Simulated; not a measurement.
**BGaH$_{2}$O (SMILES B[O][Ga]): density, localisation and related maps**

The calculation's input:

```
crystal:
  periodic: [false, false, false]
  atoms:
    - symbol: B
      position_ang: [0.956586, 0.283986, -1.031952]
    - symbol: Ga
      position_ang: [-1.700934, -0.925202, 0.187443]
    - symbol: O
      position_ang: [-0.165979, -0.226667, -0.517644]
    - symbol: H
      position_ang: [1.882869, -0.453207, -1.324948]
    - symbol: H
      position_ang: [1.053967, 1.486840, -1.207899]
basis:
  gaussian: {orbitals: def2-TZVPD}
hamiltonian: {xc: pbe0}
output: {forces: true, orbitals: {seedname: orbitals}}
```

Run with:

```sh
dft run input.yaml --threads 1 --pin off --max-ram 2610MiB --events-out events.jsonl --progress --plain --runs-dir runs
```

Geometry: PBE0-D3(BJ)/def2-SVP.

All numbers below come from isolated molecule in a Gaussian basis; Kohn-Sham density functional theory, functional PBE0.

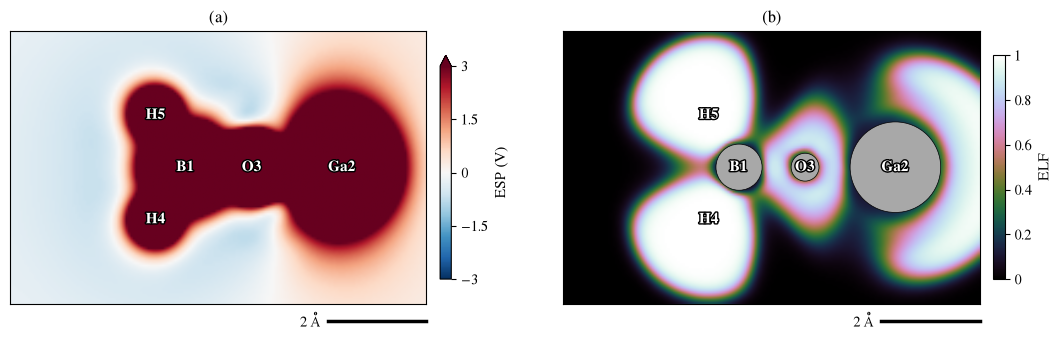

Figure 1. (a) molecular electrostatic potential; (b) electron localisation function on the molecular plane. Grey discs cover the atomic cores in the ELF map.

What do the fields say about this system?

- Atoms in the plane: B, Ga, O and H.
- B–O (1.34 Å): the ELF peaks at about 0.90 between the atoms (a polar covalent bond).
- Ga–O (1.83 Å): the ELF peaks at about 0.85 in the valence shell of O, 0.5 Å from its nucleus, and is about 0.20 at the midpoint.
- B–H (1.22 Å): the ELF climbs to about 1 towards the hydrogen, as it does in any bond to H; a covalent bond by its length.
- In this plane, outside the dense part of the molecule, the potential is most negative (−0.8 V) near O3.

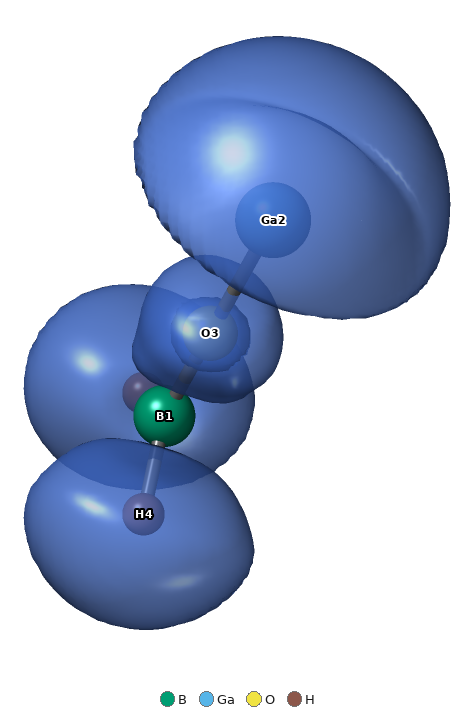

Figure 2. Isosurface of the ELF at 0.75 (blue), seen at an oblique angle. Core shells and regions of very low density are left out.

What do the ELF domains correspond to?

The ELF exceeds this value in two regions around hydrogen nuclei, one region on O in which the atom's valence shell and bonds are merged and one lobe on Ga, pointing away from the bonds (lone pairs).

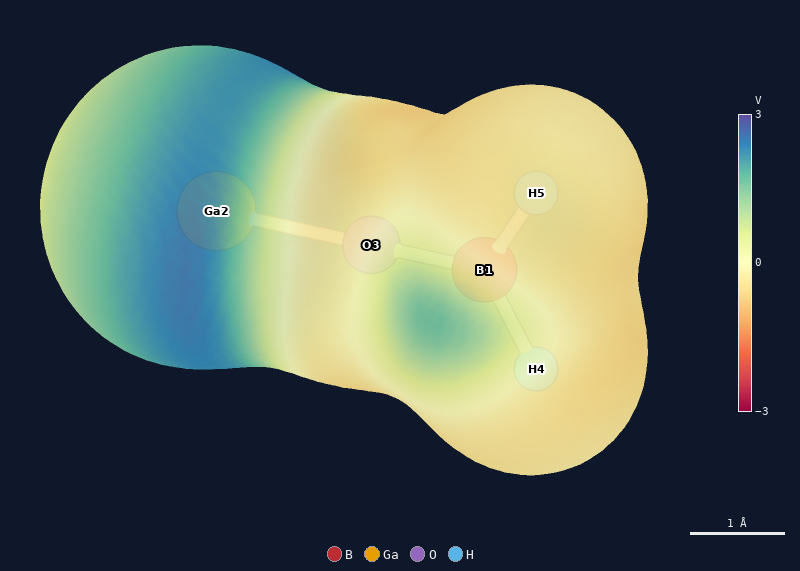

Figure 3. The electrostatic potential painted on the density surface at 0.004 e/bohr³, seen at a tilt; red is negative and blue positive.

Which sites attract a positive test charge, and which a negative one?

A positive charge is drawn to the negative regions and a negative charge to the positive ones. The most negative region (about −0.7 V, or −16 kcal/mol for a unit charge) lies over O3, the most positive (about +2.6 V, or +60 kcal/mol for a unit charge) over Ga2.

What dipole moment does the calculation give?

Its dipole moment is 2.21 D.

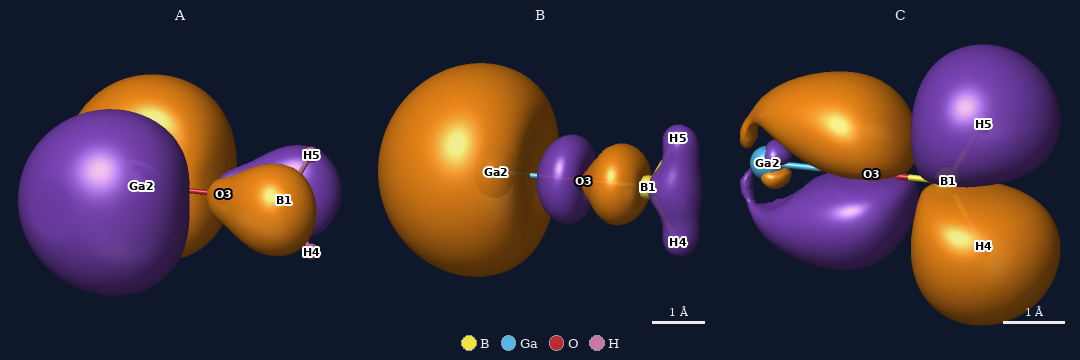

Figure 4. Three frontier orbitals at ±0.06 Å⁻³ᐟ² (orange and purple are the two phases), in no order.

Which picture is the HOMO−1, the HOMO and the LUMO?

B is the HOMO−1 (−7.86 eV). By Hirshfeld shares it lies mainly on Ga2 (about 85 %) and O3 (about 10 %); it is symmetric in the molecular plane (an in-plane orbital: σ, lone-pair or in-plane π type). C is the HOMO (−7.42 eV). It lies mainly on O3 (about 35 %), B1 (about 25 %), H4 (about 20 %), H5 (about 20 %) and Ga2 (about 5 %); it is symmetric in the molecular plane (an in-plane orbital: σ, lone-pair or in-plane π type). A is the LUMO (−1.57 eV). By Hirshfeld shares it lies mainly on Ga2 (about 85 %) and B1 (about 10 %); it changes sign across the molecular plane (π type).

What is the HOMO–LUMO gap?

5.85 eV between the orbital energies.

The run behind this (5 atoms in its input) took 2.8 s of wall time on one thread of Intel Xeon 6975P-C (Granite Rapids). The host was shared, so the time is rough. The program was a development build.
